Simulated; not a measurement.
## Molecular dynamics of CH3FSi (part 1 of 2)

CH3FSi, SMILES C[Si]F, computed with RKS PBE/def2-SVP.

It belongs to a series of runs on one base structure; here: dynamics from the start. Figures and captions count atoms from 1; the log counts them from 0 in places.

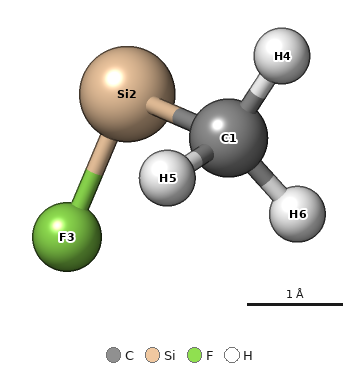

The structure as given in the input (ball-and-stick view, seen at an oblique angle; atoms are numbered from 1 in the order of the input). Bond lengths as drawn: C–H 1.11 Å, C–Si 1.91 Å and F–Si 1.66 Å.

**The input**
```yaml
crystal:
  periodic: [false, false, false]
  atoms:
    - { symbol: C, position_ang: [-0.337612, 0.393726, -0.175009] }
    - { symbol: Si, position_ang: [0.472015, -0.581975, 1.255969] }
    - { symbol: F, position_ang: [1.386149, -1.627042, 0.343094] }
    - { symbol: H, position_ang: [-1.034648, 1.180539, 0.179155] }
    - { symbol: H, position_ang: [0.448934, 0.871084, -0.803061] }
    - { symbol: H, position_ang: [-0.892738, -0.300332, -0.846348] }
basis:
  gaussian: { orbitals: def2-SVP }
hamiltonian:
  xc: pbe
md:
  timestep: 0.5
  n_steps: 150
  ensemble: nvt_langevin
  temperature: 700.0
  initial_velocities: maxwell_boltzmann
  seed: 462336
  friction: 0.001
```

Run on 1 thread of Intel Xeon (Sapphire Rapids), 192 GiB of memory available, shared host.

Launch command:
```bash
dft run input.yaml --threads 1 --pin off --max-ram 2048MiB --backend cpu --events-out ev --progress --plain --runs-dir out
```

**The program's output**
```
Engine: dft, x86_64-unknown-linux-gnu
Functional definition: PBE
  parameter kappa = 0.804
  parameter beta = 0.06672455060314922
  exchange = pbe_x(kappa = kappa, mu = beta*pi^2/3)
  correlation = pbe_c(beta = beta)
676 factors; their error is unknown
mean field evaluation 1: about -11658.8523 eV, gradient 6.0e1 eV
mean field evaluation 2: about -11638.6625 eV, gradient 1.1e2 eV
mean field evaluation 4: about -11666.8639 eV, gradient 1.0e1 eV
mean field evaluation 8: about -11667.0837 eV, gradient 5.0e-2 eV
mean field evaluation 16: about -11667.0349 eV, gradient 4.1e-5 eV
mean field -11667.03493165 eV, -428.7556255377 hartree, gradient 4.1e-5 eV, S^2 0.000000; 0 other end points of the search recorded, 0 dependent functions left out
the calculation of the forces begins
reference -11667.03496023 eV, -428.7556265882 hartree; 16, 16 occupied and 45, 45 virtual orbitals, 676 factors
md step     0: t =     0.00 fs  T =   583.3 K  F+E_penalty+E_count = -11667.03493165 eV  E_kin = 0.452410 eV  (25 SCF iters)
these checks for a lower state are left out or cut short: starts, cluster_reference, orbital_swaps, neighbouring_geometries, increment
676 factors; their error is unknown
mean field -11667.02392482 eV, -428.7552210444 hartree, gradient 7.4e-6 eV, S^2 0.000000; 0 other end points of the search recorded, 0 dependent functions left out
the calculation of the forces begins
reference -11667.02395341 eV, -428.7552220950 hartree; 16, 16 occupied and 45, 45 virtual orbitals, 676 factors
md step     1: t =     0.50 fs  T =   574.8 K  F+E_penalty+E_count = -11667.02392482 eV  E_kin = 0.445800 eV  (28 SCF iters)
[... from here on the SCF iterations and repeated set-up lines of each step are left out, up to the last step ...]
md step     2: t =     1.00 fs  T =   531.7 K  F+E_penalty+E_count = -11666.99426250 eV  E_kin = 0.412379 eV  (28 SCF iters)
md step     3: t =     1.50 fs  T =   487.3 K  F+E_penalty+E_count = -11666.95366195 eV  E_kin = 0.377934 eV  (28 SCF iters)
md step     4: t =     2.00 fs  T =   441.9 K  F+E_penalty+E_count = -11666.91086749 eV  E_kin = 0.342698 eV  (28 SCF iters)
md step     5: t =     2.50 fs  T =   401.4 K  F+E_penalty+E_count = -11666.87271252 eV  E_kin = 0.311326 eV  (28 SCF iters)
md step     6: t =     3.00 fs  T =   370.4 K  F+E_penalty+E_count = -11666.84428594 eV  E_kin = 0.287279 eV  (28 SCF iters)
md step     7: t =     3.50 fs  T =   347.5 K  F+E_penalty+E_count = -11666.82736183 eV  E_kin = 0.269509 eV  (28 SCF iters)
md step     8: t =     4.00 fs  T =   354.7 K  F+E_penalty+E_count = -11666.82044688 eV  E_kin = 0.275130 eV  (28 SCF iters)
md step     9: t =     4.50 fs  T =   346.2 K  F+E_penalty+E_count = -11666.81992749 eV  E_kin = 0.268532 eV  (28 SCF iters)
md step    10: t =     5.00 fs  T =   348.9 K  F+E_penalty+E_count = -11666.82030502 eV  E_kin = 0.270620 eV  (28 SCF iters)
md step    11: t =     5.50 fs  T =   348.0 K  F+E_penalty+E_count = -11666.81649573 eV  E_kin = 0.269907 eV  (28 SCF iters)
md step    12: t =     6.00 fs  T =   332.0 K  F+E_penalty+E_count = -11666.80474633 eV  E_kin = 0.257481 eV  (28 SCF iters)
md step    13: t =     6.50 fs  T =   300.5 K  F+E_penalty+E_count = -11666.78485023 eV  E_kin = 0.233053 eV  (28 SCF iters)
md step    14: t =     7.00 fs  T =   270.2 K  F+E_penalty+E_count = -11666.75876163 eV  E_kin = 0.209535 eV  (28 SCF iters)
md step    15: t =     7.50 fs  T =   226.9 K  F+E_penalty+E_count = -11666.73172934 eV  E_kin = 0.175971 eV  (28 SCF iters)
md step    16: t =     8.00 fs  T =   200.7 K  F+E_penalty+E_count = -11666.71317771 eV  E_kin = 0.155662 eV  (29 SCF iters)
md step    17: t =     8.50 fs  T =   195.9 K  F+E_penalty+E_count = -11666.71048856 eV  E_kin = 0.151904 eV  (26 SCF iters)
md step    18: t =     9.00 fs  T =   224.2 K  F+E_penalty+E_count = -11666.72705350 eV  E_kin = 0.173913 eV  (29 SCF iters)
md step    19: t =     9.50 fs  T =   274.3 K  F+E_penalty+E_count = -11666.75990736 eV  E_kin = 0.212722 eV  (29 SCF iters)
md step    20: t =    10.00 fs  T =   326.4 K  F+E_penalty+E_count = -11666.79813888 eV  E_kin = 0.253113 eV  (28 SCF iters)
md step    21: t =    10.50 fs  T =   357.6 K  F+E_penalty+E_count = -11666.83000911 eV  E_kin = 0.277306 eV  (28 SCF iters)
md step    22: t =    11.00 fs  T =   366.8 K  F+E_penalty+E_count = -11666.84837988 eV  E_kin = 0.284495 eV  (28 SCF iters)
md step    23: t =    11.50 fs  T =   379.7 K  F+E_penalty+E_count = -11666.85137088 eV  E_kin = 0.294470 eV  (28 SCF iters)
md step    24: t =    12.00 fs  T =   349.8 K  F+E_penalty+E_count = -11666.84168774 eV  E_kin = 0.271297 eV  (28 SCF iters)
md step    25: t =    12.50 fs  T =   314.9 K  F+E_penalty+E_count = -11666.82540687 eV  E_kin = 0.244237 eV  (29 SCF iters)
md step    26: t =    13.00 fs  T =   292.1 K  F+E_penalty+E_count = -11666.80817848 eV  E_kin = 0.226560 eV  (29 SCF iters)
md step    27: t =    13.50 fs  T =   272.3 K  F+E_penalty+E_count = -11666.79410164 eV  E_kin = 0.211194 eV  (29 SCF iters)
md step    28: t =    14.00 fs  T =   255.1 K  F+E_penalty+E_count = -11666.78610060 eV  E_kin = 0.197831 eV  (29 SCF iters)
md step    29: t =    14.50 fs  T =   250.2 K  F+E_penalty+E_count = -11666.78488056 eV  E_kin = 0.194033 eV  (29 SCF iters)
md step    30: t =    15.00 fs  T =   260.2 K  F+E_penalty+E_count = -11666.78762903 eV  E_kin = 0.201805 eV  (29 SCF iters)
md step    31: t =    15.50 fs  T =   262.6 K  F+E_penalty+E_count = -11666.79018908 eV  E_kin = 0.203653 eV  (28 SCF iters)
md step    32: t =    16.00 fs  T =   273.9 K  F+E_penalty+E_count = -11666.78989042 eV  E_kin = 0.212438 eV  (28 SCF iters)
md step    33: t =    16.50 fs  T =   257.7 K  F+E_penalty+E_count = -11666.78451960 eV  E_kin = 0.199844 eV  (28 SCF iters)
md step    34: t =    17.00 fs  T =   240.2 K  F+E_penalty+E_count = -11666.77395116 eV  E_kin = 0.186299 eV  (29 SCF iters)
md step    35: t =    17.50 fs  T =   225.7 K  F+E_penalty+E_count = -11666.75949447 eV  E_kin = 0.175032 eV  (29 SCF iters)
md step    36: t =    18.00 fs  T =   208.3 K  F+E_penalty+E_count = -11666.74295047 eV  E_kin = 0.161573 eV  (26 SCF iters)
md step    37: t =    18.50 fs  T =   195.6 K  F+E_penalty+E_count = -11666.72883914 eV  E_kin = 0.151711 eV  (29 SCF iters)
md step    38: t =    19.00 fs  T =   184.6 K  F+E_penalty+E_count = -11666.72283705 eV  E_kin = 0.143138 eV  (28 SCF iters)
md step    39: t =    19.50 fs  T =   198.6 K  F+E_penalty+E_count = -11666.73087805 eV  E_kin = 0.153997 eV  (28 SCF iters)
md step    40: t =    20.00 fs  T =   232.2 K  F+E_penalty+E_count = -11666.75465210 eV  E_kin = 0.180059 eV  (28 SCF iters)
md step    41: t =    20.50 fs  T =   265.3 K  F+E_penalty+E_count = -11666.79001857 eV  E_kin = 0.205762 eV  (28 SCF iters)
md step    42: t =    21.00 fs  T =   314.1 K  F+E_penalty+E_count = -11666.82936419 eV  E_kin = 0.243579 eV  (28 SCF iters)
md step    43: t =    21.50 fs  T =   369.6 K  F+E_penalty+E_count = -11666.86337140 eV  E_kin = 0.286662 eV  (27 SCF iters)
md step    44: t =    22.00 fs  T =   405.7 K  F+E_penalty+E_count = -11666.88430460 eV  E_kin = 0.314651 eV  (27 SCF iters)
md step    45: t =    22.50 fs  T =   399.2 K  F+E_penalty+E_count = -11666.88893510 eV  E_kin = 0.309611 eV  (28 SCF iters)
md step    46: t =    23.00 fs  T =   395.4 K  F+E_penalty+E_count = -11666.88005966 eV  E_kin = 0.306668 eV  (28 SCF iters)
md step    47: t =    23.50 fs  T =   377.6 K  F+E_penalty+E_count = -11666.86611427 eV  E_kin = 0.292840 eV  (28 SCF iters)
md step    48: t =    24.00 fs  T =   358.7 K  F+E_penalty+E_count = -11666.85636725 eV  E_kin = 0.278187 eV  (28 SCF iters)
md step    49: t =    24.50 fs  T =   359.0 K  F+E_penalty+E_count = -11666.85572305 eV  E_kin = 0.278464 eV  (28 SCF iters)
md step    50: t =    25.00 fs  T =   368.0 K  F+E_penalty+E_count = -11666.86459020 eV  E_kin = 0.285413 eV  (28 SCF iters)
md step    51: t =    25.50 fs  T =   396.5 K  F+E_penalty+E_count = -11666.87961467 eV  E_kin = 0.307474 eV  (28 SCF iters)
md step    52: t =    26.00 fs  T =   418.5 K  F+E_penalty+E_count = -11666.89681197 eV  E_kin = 0.324581 eV  (28 SCF iters)
md step    53: t =    26.50 fs  T =   438.0 K  F+E_penalty+E_count = -11666.91263574 eV  E_kin = 0.339689 eV  (28 SCF iters)
md step    54: t =    27.00 fs  T =   456.0 K  F+E_penalty+E_count = -11666.92239245 eV  E_kin = 0.353687 eV  (28 SCF iters)
md step    55: t =    27.50 fs  T =   475.9 K  F+E_penalty+E_count = -11666.92348636 eV  E_kin = 0.369083 eV  (26 SCF iters)
md step    56: t =    28.00 fs  T =   469.1 K  F+E_penalty+E_count = -11666.91401573 eV  E_kin = 0.363840 eV  (28 SCF iters)
md step    57: t =    28.50 fs  T =   434.7 K  F+E_penalty+E_count = -11666.89323477 eV  E_kin = 0.337158 eV  (28 SCF iters)
md step    58: t =    29.00 fs  T =   397.5 K  F+E_penalty+E_count = -11666.86472441 eV  E_kin = 0.308321 eV  (28 SCF iters)
md step    59: t =    29.50 fs  T =   358.2 K  F+E_penalty+E_count = -11666.83489429 eV  E_kin = 0.277788 eV  (28 SCF iters)
md step    60: t =    30.00 fs  T =   325.1 K  F+E_penalty+E_count = -11666.81272562 eV  E_kin = 0.252118 eV  (28 SCF iters)
md step    61: t =    30.50 fs  T =   314.2 K  F+E_penalty+E_count = -11666.80464130 eV  E_kin = 0.243671 eV  (28 SCF iters)
md step    62: t =    31.00 fs  T =   329.2 K  F+E_penalty+E_count = -11666.81269556 eV  E_kin = 0.255310 eV  (28 SCF iters)
md step    63: t =    31.50 fs  T =   345.4 K  F+E_penalty+E_count = -11666.83178630 eV  E_kin = 0.267850 eV  (27 SCF iters)
md step    64: t =    32.00 fs  T =   368.9 K  F+E_penalty+E_count = -11666.85378428 eV  E_kin = 0.286072 eV  (27 SCF iters)
md step    65: t =    32.50 fs  T =   406.2 K  F+E_penalty+E_count = -11666.87069861 eV  E_kin = 0.315017 eV  (27 SCF iters)
md step    66: t =    33.00 fs  T =   417.6 K  F+E_penalty+E_count = -11666.87504986 eV  E_kin = 0.323853 eV  (27 SCF iters)
md step    67: t =    33.50 fs  T =   406.1 K  F+E_penalty+E_count = -11666.86531437 eV  E_kin = 0.314983 eV  (27 SCF iters)
md step    68: t =    34.00 fs  T =   385.2 K  F+E_penalty+E_count = -11666.84595340 eV  E_kin = 0.298742 eV  (28 SCF iters)
md step    69: t =    34.50 fs  T =   352.4 K  F+E_penalty+E_count = -11666.82442849 eV  E_kin = 0.273324 eV  (28 SCF iters)
md step    70: t =    35.00 fs  T =   325.4 K  F+E_penalty+E_count = -11666.80800690 eV  E_kin = 0.252332 eV  (28 SCF iters)
md step    71: t =    35.50 fs  T =   318.0 K  F+E_penalty+E_count = -11666.80094675 eV  E_kin = 0.246606 eV  (28 SCF iters)
md step    72: t =    36.00 fs  T =   324.1 K  F+E_penalty+E_count = -11666.80308522 eV  E_kin = 0.251339 eV  (28 SCF iters)
md step    73: t =    36.50 fs  T =   328.8 K  F+E_penalty+E_count = -11666.81134237 eV  E_kin = 0.254975 eV  (28 SCF iters)
md step    74: t =    37.00 fs  T =   342.0 K  F+E_penalty+E_count = -11666.82212411 eV  E_kin = 0.265204 eV  (26 SCF iters)
md step    75: t =    37.50 fs  T =   365.4 K  F+E_penalty+E_count = -11666.83131103 eV  E_kin = 0.283404 eV  (28 SCF iters)
md step    76: t =    38.00 fs  T =   373.6 K  F+E_penalty+E_count = -11666.83453029 eV  E_kin = 0.289783 eV  (28 SCF iters)
md step    77: t =    38.50 fs  T =   367.1 K  F+E_penalty+E_count = -11666.82935173 eV  E_kin = 0.284718 eV  (28 SCF iters)
md step    78: t =    39.00 fs  T =   353.2 K  F+E_penalty+E_count = -11666.81591243 eV  E_kin = 0.273958 eV  (27 SCF iters)
md step    79: t =    39.50 fs  T =   327.6 K  F+E_penalty+E_count = -11666.79513048 eV  E_kin = 0.254095 eV  (27 SCF iters)
md step    80: t =    40.00 fs  T =   285.2 K  F+E_penalty+E_count = -11666.77043519 eV  E_kin = 0.221157 eV  (27 SCF iters)
md step    81: t =    40.50 fs  T =   266.2 K  F+E_penalty+E_count = -11666.74717485 eV  E_kin = 0.206443 eV  (27 SCF iters)
md step    82: t =    41.00 fs  T =   241.1 K  F+E_penalty+E_count = -11666.73081768 eV  E_kin = 0.187022 eV  (27 SCF iters)
md step    83: t =    41.50 fs  T =   239.7 K  F+E_penalty+E_count = -11666.72717817 eV  E_kin = 0.185940 eV  (27 SCF iters)
md step    84: t =    42.00 fs  T =   257.6 K  F+E_penalty+E_count = -11666.73917764 eV  E_kin = 0.199753 eV  (27 SCF iters)
md step    85: t =    42.50 fs  T =   288.7 K  F+E_penalty+E_count = -11666.76485576 eV  E_kin = 0.223923 eV  (27 SCF iters)
md step    86: t =    43.00 fs  T =   322.5 K  F+E_penalty+E_count = -11666.79561306 eV  E_kin = 0.250121 eV  (28 SCF iters)
md step    87: t =    43.50 fs  T =   364.1 K  F+E_penalty+E_count = -11666.82129521 eV  E_kin = 0.282356 eV  (28 SCF iters)
md step    88: t =    44.00 fs  T =   367.9 K  F+E_penalty+E_count = -11666.83338159 eV  E_kin = 0.285323 eV  (28 SCF iters)
md step    89: t =    44.50 fs  T =   373.1 K  F+E_penalty+E_count = -11666.82942862 eV  E_kin = 0.289381 eV  (28 SCF iters)
md step    90: t =    45.00 fs  T =   352.3 K  F+E_penalty+E_count = -11666.81283278 eV  E_kin = 0.273251 eV  (28 SCF iters)
md step    91: t =    45.50 fs  T =   325.2 K  F+E_penalty+E_count = -11666.79073519 eV  E_kin = 0.252184 eV  (28 SCF iters)
md step    92: t =    46.00 fs  T =   296.2 K  F+E_penalty+E_count = -11666.77148167 eV  E_kin = 0.229688 eV  (27 SCF iters)
md step    93: t =    46.50 fs  T =   279.9 K  F+E_penalty+E_count = -11666.76322846 eV  E_kin = 0.217081 eV  (27 SCF iters)
md step    94: t =    47.00 fs  T =   282.2 K  F+E_penalty+E_count = -11666.76891462 eV  E_kin = 0.218889 eV  (28 SCF iters)
md step    95: t =    47.50 fs  T =   301.7 K  F+E_penalty+E_count = -11666.78522251 eV  E_kin = 0.234012 eV  (28 SCF iters)
md step    96: t =    48.00 fs  T =   331.7 K  F+E_penalty+E_count = -11666.80755011 eV  E_kin = 0.257275 eV  (27 SCF iters)
md step    97: t =    48.50 fs  T =   371.0 K  F+E_penalty+E_count = -11666.83080484 eV  E_kin = 0.287771 eV  (27 SCF iters)
md step    98: t =    49.00 fs  T =   394.3 K  F+E_penalty+E_count = -11666.84894565 eV  E_kin = 0.305782 eV  (27 SCF iters)
md step    99: t =    49.50 fs  T =   396.3 K  F+E_penalty+E_count = -11666.85681232 eV  E_kin = 0.307375 eV  (27 SCF iters)
md step   100: t =    50.00 fs  T =   386.8 K  F+E_penalty+E_count = -11666.85255042 eV  E_kin = 0.300001 eV  (27 SCF iters)
md step   101: t =    50.50 fs  T =   364.7 K  F+E_penalty+E_count = -11666.83595245 eV  E_kin = 0.282843 eV  (27 SCF iters)
md step   102: t =    51.00 fs  T =   323.4 K  F+E_penalty+E_count = -11666.80900889 eV  E_kin = 0.250809 eV  (28 SCF iters)
md step   103: t =    51.50 fs  T =   285.6 K  F+E_penalty+E_count = -11666.77791971 eV  E_kin = 0.221516 eV  (28 SCF iters)
md step   104: t =    52.00 fs  T =   261.0 K  F+E_penalty+E_count = -11666.75067354 eV  E_kin = 0.202395 eV  (28 SCF iters)
md step   105: t =    52.50 fs  T =   244.5 K  F+E_penalty+E_count = -11666.73409959 eV  E_kin = 0.189595 eV  (28 SCF iters)
md step   106: t =    53.00 fs  T =   243.0 K  F+E_penalty+E_count = -11666.73260916 eV  E_kin = 0.188429 eV  (28 SCF iters)
md step   107: t =    53.50 fs  T =   269.1 K  F+E_penalty+E_count = -11666.74703523 eV  E_kin = 0.208707 eV  (29 SCF iters)
md step   108: t =    54.00 fs  T =   301.6 K  F+E_penalty+E_count = -11666.77342148 eV  E_kin = 0.233898 eV  (29 SCF iters)
md step   109: t =    54.50 fs  T =   336.0 K  F+E_penalty+E_count = -11666.80249586 eV  E_kin = 0.260579 eV  (28 SCF iters)
md step   110: t =    55.00 fs  T =   362.2 K  F+E_penalty+E_count = -11666.82403507 eV  E_kin = 0.280908 eV  (28 SCF iters)
md step   111: t =    55.50 fs  T =   377.2 K  F+E_penalty+E_count = -11666.82967899 eV  E_kin = 0.292564 eV  (28 SCF iters)
md step   112: t =    56.00 fs  T =   347.1 K  F+E_penalty+E_count = -11666.81722221 eV  E_kin = 0.269186 eV  (28 SCF iters)
md step   113: t =    56.50 fs  T =   311.9 K  F+E_penalty+E_count = -11666.79172870 eV  E_kin = 0.241891 eV  (26 SCF iters)
md step   114: t =    57.00 fs  T =   277.9 K  F+E_penalty+E_count = -11666.76191360 eV  E_kin = 0.215519 eV  (28 SCF iters)
md step   115: t =    57.50 fs  T =   253.8 K  F+E_penalty+E_count = -11666.73869867 eV  E_kin = 0.196874 eV  (28 SCF iters)
md step   116: t =    58.00 fs  T =   244.2 K  F+E_penalty+E_count = -11666.73226214 eV  E_kin = 0.189413 eV  (28 SCF iters)
md step   117: t =    58.50 fs  T =   258.4 K  F+E_penalty+E_count = -11666.74627607 eV  E_kin = 0.200418 eV  (28 SCF iters)
md step   118: t =    59.00 fs  T =   294.0 K  F+E_penalty+E_count = -11666.77759478 eV  E_kin = 0.228021 eV  (28 SCF iters)
md step   119: t =    59.50 fs  T =   341.3 K  F+E_penalty+E_count = -11666.81903098 eV  E_kin = 0.264719 eV  (28 SCF iters)
md step   120: t =    60.00 fs  T =   396.5 K  F+E_penalty+E_count = -11666.85995458 eV  E_kin = 0.307511 eV  (28 SCF iters)
md step   121: t =    60.50 fs  T =   440.0 K  F+E_penalty+E_count = -11666.88901701 eV  E_kin = 0.341247 eV  (28 SCF iters)
md step   122: t =    61.00 fs  T =   428.2 K  F+E_penalty+E_count = -11666.89879583 eV  E_kin = 0.332103 eV  (28 SCF iters)
md step   123: t =    61.50 fs  T =   410.4 K  F+E_penalty+E_count = -11666.88799385 eV  E_kin = 0.318277 eV  (28 SCF iters)
md step   124: t =    62.00 fs  T =   365.5 K  F+E_penalty+E_count = -11666.85930565 eV  E_kin = 0.283503 eV  (28 SCF iters)
md step   125: t =    62.50 fs  T =   326.7 K  F+E_penalty+E_count = -11666.81910751 eV  E_kin = 0.253351 eV  (28 SCF iters)
md step   126: t =    63.00 fs  T =   268.5 K  F+E_penalty+E_count = -11666.77661713 eV  E_kin = 0.208223 eV  (29 SCF iters)
md step   127: t =    63.50 fs  T =   229.2 K  F+E_penalty+E_count = -11666.74328801 eV  E_kin = 0.177783 eV  (29 SCF iters)
md step   128: t =    64.00 fs  T =   210.0 K  F+E_penalty+E_count = -11666.72808665 eV  E_kin = 0.162833 eV  (29 SCF iters)
md step   129: t =    64.50 fs  T =   226.9 K  F+E_penalty+E_count = -11666.73464268 eV  E_kin = 0.175951 eV  (28 SCF iters)
md step   130: t =    65.00 fs  T =   258.8 K  F+E_penalty+E_count = -11666.76132991 eV  E_kin = 0.200719 eV  (28 SCF iters)
md step   131: t =    65.50 fs  T =   320.7 K  F+E_penalty+E_count = -11666.79929351 eV  E_kin = 0.248735 eV  (28 SCF iters)
md step   132: t =    66.00 fs  T =   368.4 K  F+E_penalty+E_count = -11666.83544654 eV  E_kin = 0.285725 eV  (26 SCF iters)
md step   133: t =    66.50 fs  T =   395.0 K  F+E_penalty+E_count = -11666.85840166 eV  E_kin = 0.306338 eV  (27 SCF iters)
md step   134: t =    67.00 fs  T =   399.3 K  F+E_penalty+E_count = -11666.86167379 eV  E_kin = 0.309680 eV  (26 SCF iters)
md step   135: t =    67.50 fs  T =   373.0 K  F+E_penalty+E_count = -11666.84417245 eV  E_kin = 0.289260 eV  (27 SCF iters)
md step   136: t =    68.00 fs  T =   337.1 K  F+E_penalty+E_count = -11666.81049447 eV  E_kin = 0.261409 eV  (27 SCF iters)
md step   137: t =    68.50 fs  T =   295.9 K  F+E_penalty+E_count = -11666.77242336 eV  E_kin = 0.229502 eV  (27 SCF iters)
md step   138: t =    69.00 fs  T =   265.9 K  F+E_penalty+E_count = -11666.74501723 eV  E_kin = 0.206230 eV  (27 SCF iters)
md step   139: t =    69.50 fs  T =   265.9 K  F+E_penalty+E_count = -11666.73834416 eV  E_kin = 0.206204 eV  (27 SCF iters)
md step   140: t =    70.00 fs  T =   286.7 K  F+E_penalty+E_count = -11666.75763114 eV  E_kin = 0.222325 eV  (27 SCF iters)
md step   141: t =    70.50 fs  T =   337.2 K  F+E_penalty+E_count = -11666.79975918 eV  E_kin = 0.261489 eV  (27 SCF iters)
md step   142: t =    71.00 fs  T =   407.2 K  F+E_penalty+E_count = -11666.85265599 eV  E_kin = 0.315817 eV  (27 SCF iters)
md step   143: t =    71.50 fs  T =   465.9 K  F+E_penalty+E_count = -11666.90152872 eV  E_kin = 0.361307 eV  (27 SCF iters)
md step   144: t =    72.00 fs  T =   503.3 K  F+E_penalty+E_count = -11666.93462392 eV  E_kin = 0.390356 eV  (27 SCF iters)
md step   145: t =    72.50 fs  T =   525.5 K  F+E_penalty+E_count = -11666.94552352 eV  E_kin = 0.407526 eV  (27 SCF iters)
md step   146: t =    73.00 fs  T =   506.8 K  F+E_penalty+E_count = -11666.93269872 eV  E_kin = 0.393082 eV  (27 SCF iters)
md step   147: t =    73.50 fs  T =   456.8 K  F+E_penalty+E_count = -11666.90075358 eV  E_kin = 0.354289 eV  (27 SCF iters)
md step   148: t =    74.00 fs  T =   397.7 K  F+E_penalty+E_count = -11666.85872646 eV  E_kin = 0.308406 eV  (27 SCF iters)
md step   149: t =    74.50 fs  T =   345.1 K  F+E_penalty+E_count = -11666.81799220 eV  E_kin = 0.267669 eV  (27 SCF iters)
these checks for a lower state are left out or cut short: starts, cluster_reference, orbital_swaps, neighbouring_geometries, increment
676 factors; their error is unknown
mean field -11666.79059578 eV, -428.7466463601 hartree, gradient 2.4e-5 eV, S^2 0.000000; 0 other end points of the search recorded, 0 dependent functions left out
the calculation of the forces begins
reference -11666.79062462 eV, -428.7466474200 hartree; 16, 16 occupied and 45, 45 virtual orbitals, 676 factors
676 factors; their error is unknown
mean field -11666.79059578 eV, -428.7466463601 hartree, gradient 2.4e-5 eV, S^2 0.000000; 1 other end points of the search recorded, 0 dependent functions left out
the calculation of the forces begins
reference -11666.79062462 eV, -428.7466474200 hartree; 16, 16 occupied and 45, 45 virtual orbitals, 676 factors
md step   150: t =    75.00 fs  T =   305.2 K  F+E_penalty+E_count = -11666.79059578 eV  E_kin = 0.236734 eV  (26 SCF iters)
```

Run time: the PBE/def2-SVP dynamics run behind this (6 atoms in its input) took 3.2 min of wall time on one thread of Intel Xeon Platinum 8488C (Sapphire Rapids). The machine was shared, and the program was a development build.
